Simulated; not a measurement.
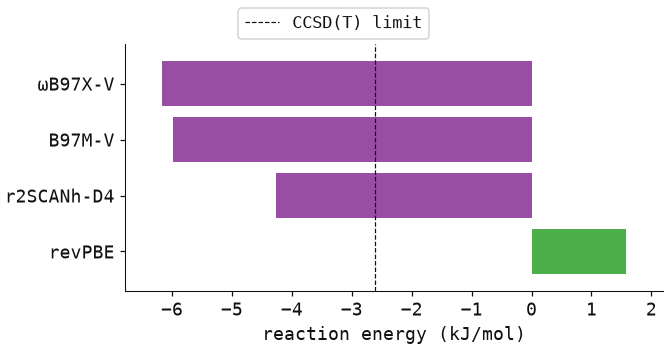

Electronic reaction energy of CH₃ClSSi (Cl[SiH]1CS1) + H₂O (O) → CH₄OSSi (O[SiH]1CS1) + HCl (Cl) (SMILES in brackets) at several levels (functionals in def2-TZVPP unless a basis is named), isolated molecules at PBE0-D4 triple-zeta geometries, minima by their frequencies, no zero-point or thermal terms. The line is frozen-core CCSD(T) at the basis limit (MP2 extrapolated from triple and quadruple zeta, plus CCSD(T) less MP2 in a smaller set). No dispersion term is added to revPBE. The limit lies 5.2 kJ/mol from CCSD(T)/def2-TZVPP, so the line itself is uncertain by a part of that.

Question: What do zero-point energy and temperature add?

Answer: Zero-point change −5.4 kJ/mol; at 298.15 K and 1 bar the CCSD(T) limit plus thermal terms gives an enthalpy of reaction of −8.7 and a free energy of −6.6 kJ/mol (harmonic PBE0-D4 modes, ideal gas).

Question: Give the values.

Answer:
| level | kJ/mol | less CCSD(T) limit |
| --- | --- | --- |
| ωB97X-V | −6.2 | −3.5 |
| B97M-V | −6.0 | −3.4 |
| r2SCANh-D4 | −4.3 | −1.6 |
| revPBE | 1.6 | 4.2 |
| CCSD(T) limit | −2.6 | 0.0 |
